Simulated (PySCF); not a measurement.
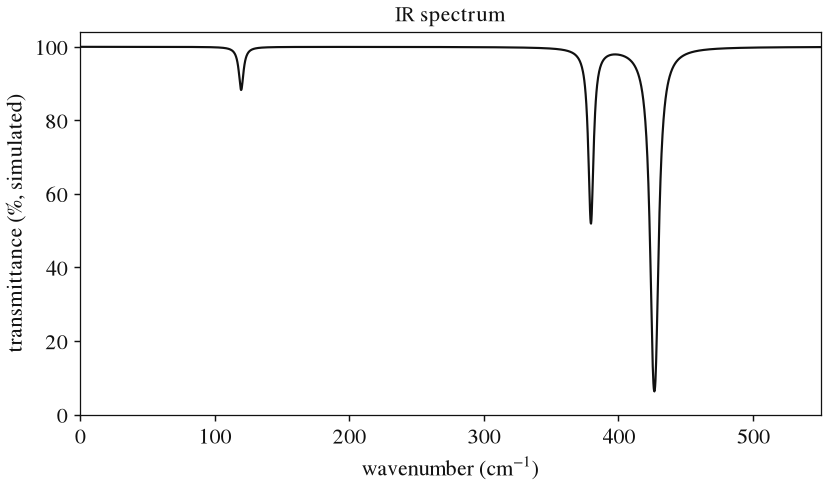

Unscaled harmonic wavenumbers and double-harmonic intensities, ωB97X/def2-TZVP, PySCF, isolated molecule. Structures are the lowest points that the searches found. Degenerate modes count as one line, with their intensities summed. Lorentzian lines of 4 cm⁻¹ full width. Close modes add up in the curve.

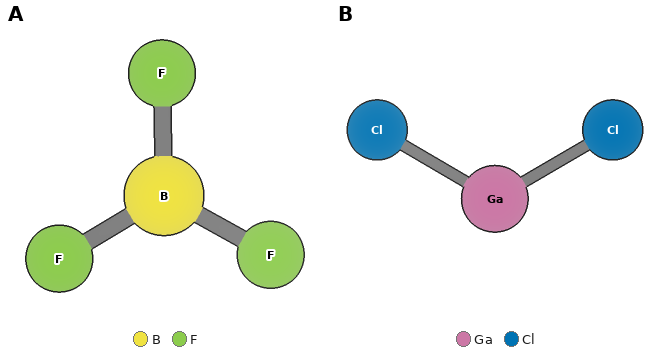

Which molecule gives this infrared spectrum? The candidates are drawn in the second picture. Charge and spin: A neutral singlet; B neutral doublet.

Structure B, GaCl₂, doublet. It has its most intense lines at 426.6 and 379.5 cm⁻¹.

Note: no scalar relativity.

Of two of the runs behind this (PySCF; inputs of 3 to 4 atoms), the shorter took 14 s of wall time and the longer 74 s, on 2 to 4 threads of AMD EPYC 7R43 (Zen 3) or Arm Neoverse V2. The hosts were shared with other jobs.
